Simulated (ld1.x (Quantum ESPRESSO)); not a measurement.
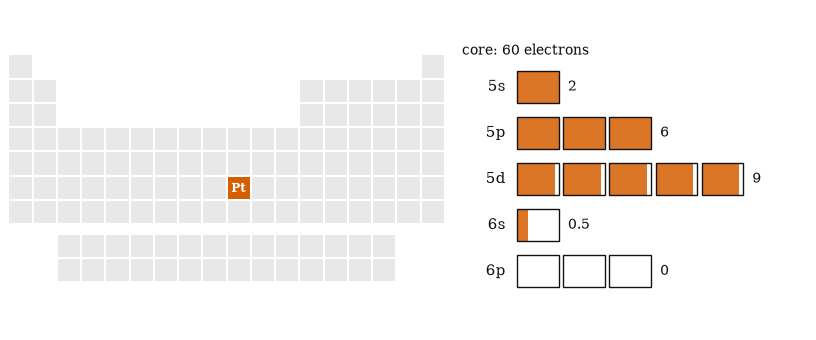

Figure 1. Left, the place of platinum in the periodic table; right, the valence shells of the reference configuration: a box for each of the 2l + 1 orbitals, shaded by the share of the shell that is filled, with the electron count at the right.

**Pseudopotential generation: Pt (part 1 of 2)**

- system: platinum (Pt, Z = 78), core [Kr] 4d10 4f14, reference valence 5s2 5p6 5d9 6s0.5 6p0 (an ion of charge +0.5), valence charge 18.
- method: PAW potential, PBE, scalar-relativistic, made with ld1.x (Quantum ESPRESSO) 7.5

**Log**
```
     Program LD1 v.7.5
     --------------------------- All-electron run ----------------------------

     Pt
     scalar relativistic calculation

     atomic number is 78.00
     dft =PBE   lsd =0 sic =0 latt =0  beta=0.20 tr2=1.0E-14
     Exchange-correlation= PBE
                           (   1   4   3   4   0   0   0)
     mesh =1277 r(mesh) =  98.81913 a.u. xmin = -7.00 dx = 0.01250
     1 Ry =  13.60569312 eV, c = 137.03599908

     n l     nl                  e(Ry)          e(Ha)          e(eV)
     1 0     1S 1( 2.00)     -5765.4696     -2882.7348    -78443.2106
     2 0     2S 1( 2.00)     -1013.0592      -506.5296    -13783.3722
     2 1     2P 1( 6.00)      -877.8661      -438.9331    -11943.9770
     3 0     3S 1( 2.00)      -238.1816      -119.0908     -3240.6264
     3 1     3P 1( 6.00)      -198.8194       -99.4097     -2705.0759
     4 0     4S 1( 2.00)       -51.4095       -25.7047      -699.4616
     4 1     4P 1( 6.00)       -38.5038       -19.2519      -523.8713
     3 2     3D 1(10.00)      -156.1769       -78.0885     -2124.8955
     5 0     5S 1( 2.00)        -7.7746        -3.8873      -105.7792
     5 1     5P 1( 6.00)        -4.4104        -2.2052       -60.0064
     4 2     4D 1(10.00)       -22.8411       -11.4205      -310.7688
     4 3     4F 1(14.00)        -5.4399        -2.7200       -74.0142
     5 2     5D 1( 9.00)        -0.7411        -0.3706       -10.0836
     6 0     6S 1( 0.50)        -0.6734        -0.3367        -9.1619
     6 1     6P 1( 0.00)        -0.2638        -0.1319        -3.5889

     final scf error:  1.8E-16 reached in  35 iterations

     Etot =  -36826.769265 Ry,  -18413.384633 Ha, -501053.721335 eV

     Ekin =   41083.125527 Ry,   20541.562764 Ha,  558964.398458 eV
     Encl =  -91504.365550 Ry,  -45752.182775 Ha,-1244980.317092 eV
     Eh   =   14302.651923 Ry,    7151.325961 Ha,  194597.492907 eV
     Exc  =    -708.181165 Ry,    -354.090583 Ha,   -9635.295608 eV

     normalization and overlap integrals

     s(1S/1S) =  1.000000  <r> =   0.0171  <r2> =    0.0004  r(max) =   0.0106
     s(2S/2S) =  1.000000  <r> =   0.0723  <r2> =    0.0062  r(max) =   0.0612
     s(2P/2P) =  1.000000  <r> =   0.0652  <r2> =    0.0052  r(max) =   0.0507
     s(3S/3S) =  1.000000  <r> =   0.1871  <r2> =    0.0400  r(max) =   0.1726
     s(3P/3P) =  1.000000  <r> =   0.1882  <r2> =    0.0411  r(max) =   0.1726
     s(4S/4S) =  1.000000  <r> =   0.4150  <r2> =    0.1944  r(max) =   0.3890
     s(4P/4P) =  1.000000  <r> =   0.4419  <r2> =    0.2219  r(max) =   0.4089
     s(3D/3D) =  1.000000  <r> =   0.1704  <r2> =    0.0340  r(max) =   0.1396
     s(5S/5S) =  1.000000  <r> =   0.9527  <r2> =    1.0190  r(max) =   0.8657
     s(5P/5P) =  1.000000  <r> =   1.1051  <r2> =    1.3832  r(max) =   0.9810
     s(4D/4D) =  1.000000  <r> =   0.4682  <r2> =    0.2534  r(max) =   0.4193
     s(4F/4F) =  1.000000  <r> =   0.5162  <r2> =    0.3248  r(max) =   0.3842
     s(5D/5D) =  1.000000  <r> =   1.6717  <r2> =    3.3685  r(max) =   1.2596
     s(6S/6S) =  1.000000  <r> =   2.8091  <r2> =    9.0175  r(max) =   2.3532
     s(6P/6P) =  1.000000  <r> =   4.1411  <r2> =   19.8966  r(max) =   3.2979

     ------------------------ End of All-electron run ------------------------

     --------------------- Generating PAW atomic setup --------------------

      Generating local potential from pseudized AE potential:
      Matching radius rcloc =   1.9000
      Enforcing V''(0)=0 (lloc=-2)

      Local pseudo, rcloc= 1.903 Estimated cut-off energy=     9.03 Ry

      Computing core charge for nlcc:

       r > 2.38 : true rho core
      Core charge pseudized with two Bessel functions
      Integrated core pseudo-charge :   0.08
      Wfc-us  5S rcutus= 1.903  Estimated cut-off energy=    16.21 Ry
      Wfc-us  6S rcutus= 1.903  Estimated cut-off energy=    32.91 Ry
      Wfc-us  5P rcutus= 2.051  Estimated cut-off energy=    21.01 Ry
      Wfc-us  6P rcutus= 2.051  Estimated cut-off energy=    39.24 Ry
      Wfc-us  5D rcutus= 2.267  Estimated cut-off energy=    22.90 Ry
      Wfc-us  5D rcutus= 2.267  Estimated cut-off energy=    31.20 Ry

     Required augmentation: PSQ   radius:    2.250000

     Q pseudized with Bessel functions
     Expected ecutrho=     124.9084 due to l1=  0   l2=  2

     Estimated PAW energy = -916.089708 Ryd

     The PAW screened D coefficients
    -4.71848     0.59584     0.00000     0.00000     0.00000     0.00000
     0.59584    -0.43884     0.00000     0.00000     0.00000     0.00000
     0.00000     0.00000    -3.77654    -0.39502     0.00000     0.00000
     0.00000     0.00000    -0.39502    -1.10559     0.00000     0.00000
     0.00000     0.00000     0.00000     0.00000    -0.99228    -0.58885
     0.00000     0.00000     0.00000     0.00000    -0.58885    -0.37079

     The PAW descreened D coefficients (US)
    -3.05665    -1.73279     0.00000     0.00000     0.00000     0.00000
    -1.73279    -3.65154     0.00000     0.00000     0.00000     0.00000
     0.00000     0.00000    -0.47465    -1.30228     0.00000     0.00000
     0.00000     0.00000    -1.30228    -3.02272     0.00000     0.00000
     0.00000     0.00000     0.00000     0.00000     0.71573     0.59608
     0.00000     0.00000     0.00000     0.00000     0.59608     0.38818

     ------------------- End of pseudopotential generation -------------------

     --------------------------- All-electron run ----------------------------

     Pt
     scalar relativistic calculation

     atomic number is 78.00
     dft = SLA  PW   PBX  PBC   lsd =0 sic =0 latt =0  beta=0.20 tr2=1.0E-14
     Exchange-correlation=  SLA  PW   PBX  PBC
                           (   1   4   3   4   0   0   0)
     mesh =1277 r(mesh) =  98.81913 a.u. xmin = -7.00 dx = 0.01250
     1 Ry =  13.60569312 eV, c = 137.03599908

     n l     nl                  e(Ry)          e(Ha)          e(eV)
     1 0     1S 1( 2.00)     -5765.4696     -2882.7348    -78443.2106
     2 0     2S 1( 2.00)     -1013.0592      -506.5296    -13783.3722
     2 1     2P 1( 6.00)      -877.8661      -438.9331    -11943.9770
     3 0     3S 1( 2.00)      -238.1816      -119.0908     -3240.6264
     3 1     3P 1( 6.00)      -198.8194       -99.4097     -2705.0759
     4 0     4S 1( 2.00)       -51.4095       -25.7047      -699.4616
     4 1     4P 1( 6.00)       -38.5038       -19.2519      -523.8713
     3 2     3D 1(10.00)      -156.1769       -78.0885     -2124.8955
     5 0     5S 1( 2.00)        -7.7746        -3.8873      -105.7792
     5 1     5P 1( 6.00)        -4.4104        -2.2052       -60.0064
     4 2     4D 1(10.00)       -22.8411       -11.4205      -310.7688
     4 3     4F 1(14.00)        -5.4399        -2.7200       -74.0142
     5 2     5D 1( 9.00)        -0.7411        -0.3706       -10.0836
     6 0     6S 1( 0.50)        -0.6734        -0.3367        -9.1619
     6 1     6P 1( 0.00)        -0.2638        -0.1319        -3.5889

     final scf error:  1.8E-16 reached in  35 iterations

     Etot =  -36826.769265 Ry,  -18413.384633 Ha, -501053.721335 eV

     Ekin =   41083.125527 Ry,   20541.562764 Ha,  558964.398458 eV
     Encl =  -91504.365550 Ry,  -45752.182775 Ha,-1244980.317092 eV
     Eh   =   14302.651923 Ry,    7151.325961 Ha,  194597.492907 eV
     Exc  =    -708.181165 Ry,    -354.090583 Ha,   -9635.295608 eV

     normalization and overlap integrals

     s(1S/1S) =  1.000000  <r> =   0.0171  <r2> =    0.0004  r(max) =   0.0106
     s(2S/2S) =  1.000000  <r> =   0.0723  <r2> =    0.0062  r(max) =   0.0612
     s(2P/2P) =  1.000000  <r> =   0.0652  <r2> =    0.0052  r(max) =   0.0507
     s(3S/3S) =  1.000000  <r> =   0.1871  <r2> =    0.0400  r(max) =   0.1726
     s(3P/3P) =  1.000000  <r> =   0.1882  <r2> =    0.0411  r(max) =   0.1726
     s(4S/4S) =  1.000000  <r> =   0.4150  <r2> =    0.1944  r(max) =   0.3890
     s(4P/4P) =  1.000000  <r> =   0.4419  <r2> =    0.2219  r(max) =   0.4089
     s(3D/3D) =  1.000000  <r> =   0.1704  <r2> =    0.0340  r(max) =   0.1396
     s(5S/5S) =  1.000000  <r> =   0.9527  <r2> =    1.0190  r(max) =   0.8657
     s(5P/5P) =  1.000000  <r> =   1.1051  <r2> =    1.3832  r(max) =   0.9810
     s(4D/4D) =  1.000000  <r> =   0.4682  <r2> =    0.2534  r(max) =   0.4193
     s(4F/4F) =  1.000000  <r> =   0.5162  <r2> =    0.3248  r(max) =   0.3842
     s(5D/5D) =  1.000000  <r> =   1.6717  <r2> =    3.3685  r(max) =   1.2596
     s(6S/6S) =  1.000000  <r> =   2.8091  <r2> =    9.0175  r(max) =   2.3532
     s(6P/6P) =  1.000000  <r> =   4.1411  <r2> =   19.8966  r(max) =   3.2979

     ------------------------ End of All-electron run ------------------------

     Computing logarithmic derivative in   2.45852
     Computing logarithmic derivative in   2.45852
     Computing the partial wave expansion
     R is outside the sphere for l=    0 j= 0.00
     R is outside the sphere for l=    0 j= 0.00
     R is outside the sphere for l=    1 j= 0.00
     R is outside the sphere for l=    1 j= 0.00
     R is outside the sphere for l=    2 j= 0.00
     R is outside the sphere for l=    2 j= 0.00

     ---------------------- Testing the pseudopotential ----------------------

     Pt
     scalar relativistic calculation

     atomic number is 78.00   valence charge is 18.00
     dft = SLA  PW   PBX  PBC   lsd =0 sic =0 latt =0  beta=0.20 tr2=1.0E-14
     mesh =1277 r(mesh) =  98.81913 xmin = -7.00 dx = 0.01250

     n l     nl             e AE (Ry)        e PS (Ry)    De AE-PS (Ry)
     1 0     5S   1( 2.00)       -7.77463       -7.77461       -0.00002
     2 1     5P   1( 6.00)       -4.41039       -4.41038       -0.00001
     3 2     5D   1( 9.00)       -0.74113       -0.74113       -0.00001
     2 0     6S   1( 0.50)       -0.67339       -0.67339       -0.00000
     3 1     6P   1( 0.00)       -0.26378       -0.26378       -0.00000

     eps = 5.2E-17  iter =  6

     Etot =  -36826.769265 Ry,  -18413.384633 Ha, -501053.721335 eV
     Etotps =  -916.089709 Ry,    -458.044855 Ha,  -12464.035455 eV

     Ekin =     411.890070 Ry,     205.945035 Ha,    5604.049895 eV
     Encl =    -818.128067 Ry,    -409.064033 Ha,  -11131.199415 eV
     Ehrt =     198.329510 Ry,      99.164755 Ha,    2698.410447 eV
     Ecxc =    -708.181222 Ry,    -354.090611 Ha,   -9635.296383 eV
     (Ecc =      -0.025430 Ry,      -0.012715 Ha,      -0.345987 eV)

     ---------------------- End of pseudopotential test ----------------------
```

**Output of the test run (extracts)**
```
     ---------------------- Testing the pseudopotential ----------------------

     Pt
     scalar relativistic calculation

     atomic number is 78.00   valence charge is 18.00
     dft =SLA  PW   PBX  PBC   lsd =0 sic =0 latt =0  beta=0.20 tr2=1.0E-14
     mesh =1277 r(mesh) =  98.81913 xmin = -7.00 dx = 0.01250

     n l     nl             e AE (Ry)        e PS (Ry)    De AE-PS (Ry)
     1 0     5S   1( 2.00)       -7.77463       -7.77461       -0.00002
     2 1     5P   1( 6.00)       -4.41039       -4.41038       -0.00001
     3 2     5D   1( 9.00)       -0.74113       -0.74113       -0.00001
     2 0     6S   1( 0.50)       -0.67339       -0.67339       -0.00000
     3 1     6P   1( 0.00)       -0.26378       -0.26378       -0.00000

     eps = 6.7E-17  iter =  6

     Etot =  -36826.769265 Ry,  -18413.384633 Ha, -501053.721335 eV
     Etotps =  -916.089709 Ry,    -458.044855 Ha,  -12464.035454 eV

     Ekin =     411.890070 Ry,     205.945035 Ha,    5604.049895 eV
     Encl =    -818.128067 Ry,    -409.064033 Ha,  -11131.199414 eV
     Ehrt =     198.329510 Ry,      99.164755 Ha,    2698.410447 eV
     Ecxc =    -708.181222 Ry,    -354.090611 Ha,   -9635.296383 eV
     (Ecc =      -0.025430 Ry,      -0.012715 Ha,      -0.345987 eV)

     ---------------------- End of pseudopotential test ----------------------

     ---------------------- Testing the pseudopotential ----------------------

     Pt
     scalar relativistic calculation

     atomic number is 78.00   valence charge is 18.00
     dft =SLA  PW   PBX  PBC   lsd =0 sic =0 latt =0  beta=0.20 tr2=1.0E-14
     mesh =1277 r(mesh) =  98.81913 xmin = -7.00 dx = 0.01250

     n l     nl             e AE (Ry)        e PS (Ry)    De AE-PS (Ry)
     1 0     5S   1( 2.00)       -7.48353       -7.48394        0.00041
     2 1     5P   1( 6.00)       -4.11726       -4.11750        0.00024
     3 2     5D   1( 9.00)       -0.45135       -0.45137        0.00002
     2 0     6S   1( 1.00)       -0.41593       -0.41589       -0.00003
     3 1     6P   1( 0.00)       -0.06177       -0.06176       -0.00001

     eps = 4.5E-15  iter = 13

     Etot =  -36827.040744 Ry,  -18413.520372 Ha, -501057.414987 eV
     Etotps =  -916.361298 Ry,    -458.180649 Ha,  -12467.730615 eV
     dEtot_ae =      -0.271478 Ry
     dEtot_ps =      -0.271589 Ry,   Delta E=       0.000111 Ry

     Ekin =     412.100252 Ry,     206.050126 Ha,    5606.909564 eV
     Encl =    -823.624781 Ry,    -411.812390 Ha,  -11205.986018 eV
     Ehrt =     203.523926 Ry,     101.761963 Ha,    2769.084076 eV
     Ecxc =    -708.360695 Ry,    -354.180348 Ha,   -9637.738237 eV
     (Ecc =      -0.025430 Ry,      -0.012715 Ha,      -0.345987 eV)

     ---------------------- End of pseudopotential test ----------------------

     ---------------------- Testing the pseudopotential ----------------------

     Pt
     scalar relativistic calculation

     atomic number is 78.00   valence charge is 18.00
     dft =SLA  PW   PBX  PBC   lsd =0 sic =0 latt =0  beta=0.20 tr2=1.0E-14
     mesh =1277 r(mesh) =  98.81913 xmin = -7.00 dx = 0.01250

     n l     nl             e AE (Ry)        e PS (Ry)    De AE-PS (Ry)
     1 0     5S   1( 2.00)       -8.08868       -8.08827       -0.00042
     2 1     5P   1( 6.00)       -4.72626       -4.72600       -0.00026
     3 2     5D   1( 9.00)       -1.05131       -1.05127       -0.00004
     2 0     6S   1( 0.00)       -0.94666       -0.94670        0.00004
     3 1     6P   1( 0.00)       -0.48931       -0.48930       -0.00001

     eps = 7.7E-15  iter =  9

     Etot =  -36826.365005 Ry,  -18413.182502 Ha, -501048.221089 eV
     Etotps =  -915.685291 Ry,    -457.842645 Ha,  -12458.533061 eV
     dEtot_ae =       0.404261 Ry
     dEtot_ps =       0.404418 Ry,   Delta E=      -0.000158 Ry

     Ekin =     411.521272 Ry,     205.760636 Ha,    5599.032138 eV
     Encl =    -812.110089 Ry,    -406.055045 Ha,  -11049.320654 eV
     Ehrt =     192.890823 Ry,      96.445412 Ha,    2624.413345 eV
     Ecxc =    -707.987296 Ry,    -353.993648 Ha,   -9632.657890 eV
     (Ecc =      -0.025430 Ry,      -0.012715 Ha,      -0.345987 eV)

     ---------------------- End of pseudopotential test ----------------------
```

(Continued in part 2.) Outcome of the run: generated.

Cost: the run behind this took 2.3 s (wall time) on one thread (processor not recorded).
